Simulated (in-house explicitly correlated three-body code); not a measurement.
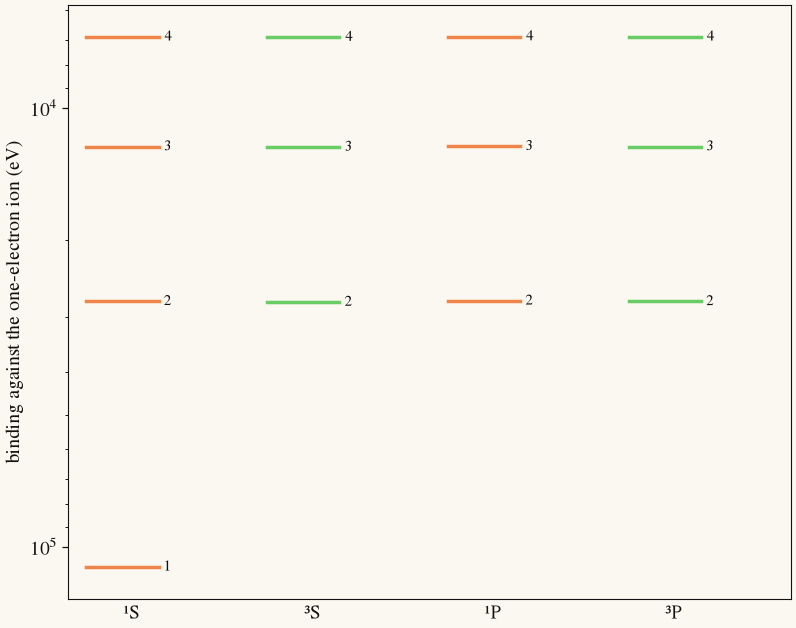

Two electrons around a point charge Z = 91 (Pa⁸⁹⁺). Computed variationally in 260 exponentially correlated functions with an in-house code, non-relativistic, converged to about 10⁻⁸ of the energy. The plot shows the bound S and P states that converged, by term and principal number n, on a logarithmic scale of binding.

How do singlets and triplets lie?

The ground state is bound by 111.1 keV. The n = 2 states drawn run, from the deepest, 2 ³S (27.70 keV), 2 ³P (27.61 keV), 2 ¹S (27.60 keV), 2 ¹P (27.53 keV). Exchange puts 2 ³S below 2 ¹S by 106.9 eV and 2 ³P below 2 ¹P by 82.3 eV. Quantum defects n − (Z − 1)/√(2 E(binding)): 2 ³S 0.005, 2 ³P 0.002, 2 ¹S 0.002, 2 ¹P −0.001.

Run time: the run behind this needed 66 s (wall time) on one thread of AMD EPYC 7R43 (Zen 3). The host was shared with other jobs, which can slow a run.
